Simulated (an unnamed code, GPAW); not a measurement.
# Al chain with a Si atom bridging one bond: current against bias, fitted and tested on a withheld row

System: Al chain with a Si atom bridging one bond, 14 Al and 1 Si in the cell. Cell as run: a = 9.000, b = 9.000, c = 33.800 Å, angles 90.0, 90.0, 90.0°, 15 atoms.

Method: unnamed-code plane waves; relaxation of the junction with the lead ends held; PAW set soft_1; GPAW LCAO, PAW setups; Landauer transmission from Green's functions with principal layers (ASE), zero bias (GPAW 26.7.0). Settings shared by all rows: DZP basis, PBE, grid spacing 0.2 Å, smearing width 0.1 eV, energies (-2, 2, 0.025) eV, broadening 0.0001 eV, 1×1×3 SCF mesh, 12 k-points along the leads, period 9.6 Å, temperature 300 K. The currents use the zero-bias T(E) throughout, which holds only while the bias is small against the distance to the nearest feature.

Current through one cell, from the zero-bias transmission. not self-consistent under bias; the bias window is split evenly.

The table, with one value held back:

```tsv
bias (V)	current (μA)
0.1	7.56
0.2	15.06
0.5	?
1	59.09
1.5	71.77
2	83.93
```

Q: Choose a law, fit it, and give the withheld current (bias = 0.5 V).

**Law.** With a transmission fixed at zero bias and a window split evenly, the current is odd in the bias: the first term is the conductance and the next ones follow the change of the transmission across the window. In symbols, I = c1 V + c3 V³ + c5 V⁵, with current in μA.

**Fit.** Least squares on 5 rows gives c1 = 73.2487, c3 = -15.8587 and c5 = 2.0103.

```tsv
bias (V)	computed	fit	computed − fit
0.1	7.56	7.309	0.251
0.2	15.06	14.524	0.536
1	59.09	59.400	-0.310
1.5	71.77	71.616	0.154
2	83.93	83.957	-0.027
```

In this fit the linear term is a conductance of 0.945 G₀ (G₀ = 77.48 μS).

**Prediction.** At bias = 0.5 V the law predicts 34.705 μA. The computed value is 36.60 μA, 1.895 above the prediction (5.5 % of it). The row lies between fitted rows, so this is an interpolation. The miss is 6.2 times the rms residual of the fit, 0.307.

So the prediction fails: the law follows the fitted rows but not this one.

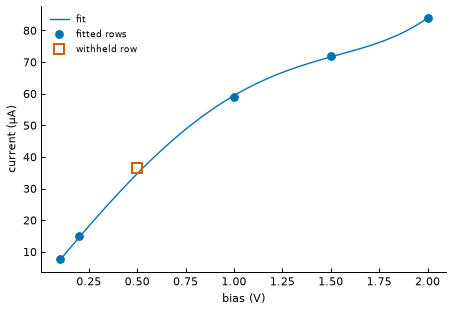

The rows, the fitted law and the withheld row.

The run (GPAW, transmission, PBE, LCAO, Al14Si, 15 atoms, k-mesh 1×1×3, basis dzp, transverse mesh 1×1) took 1.8 min on 1 thread of Intel Xeon Platinum 8488C (Sapphire Rapids), shared host.

[Logs are printed without paths, hosts, clocks, repeated set-up lines and the standing remarks that a program may print on its own settings, such as how far it seeks lower states.]

[Hosts, paths, dates, database ids (printed as entryN), source tags and the programs' standing remarks are cut or masked in the printed files.]
